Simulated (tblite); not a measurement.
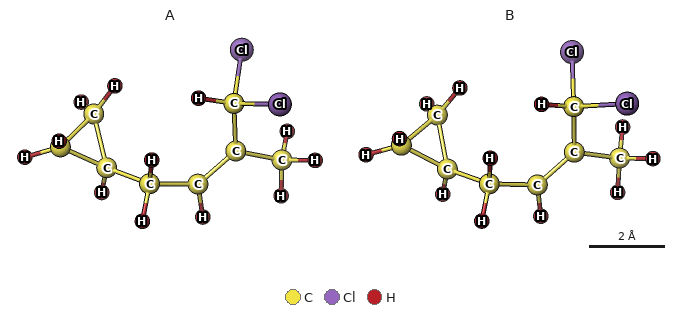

Two geometries of C8H12Cl2, drawn at one scale. One is the start of a relaxation, the other its converged end. Style: ball-and-stick. Shown at a tilt.

All numbers below come from GFN2-xTB geometry optimisation, gas phase in tblite 0.8.0. 

Which one is relaxed?

Structure B is the relaxed one. The atom that moves furthest after the best rigid fit is an H atom (0.29 Å). Largest moves by element: H 0.29 Å, Cl 0.28 Å, C 0.12 Å. Among the contacts that change: C–C 1.528 → 1.492 Å, C–H 1.116 → 1.089 Å, C–C 1.353 → 1.331 Å, C–C 1.499 → 1.518 Å. Among the angles between lasting bonds that change: C–C–C 113.3° → 109.8°, H–C–H 104.8° → 107.8°, H–C–H 106.1° → 109.0°. Over 81 geometry steps the energy falls by 10.6 kJ/mol.

Time and hardware: a run of the GFN2-xTB geometry optimisation behind this (22 atoms in its input) took 1.5 s of wall time on one thread of Intel Xeon, with a peak memory of 0.18 GiB. The host was shared with other jobs, which can slow a run.
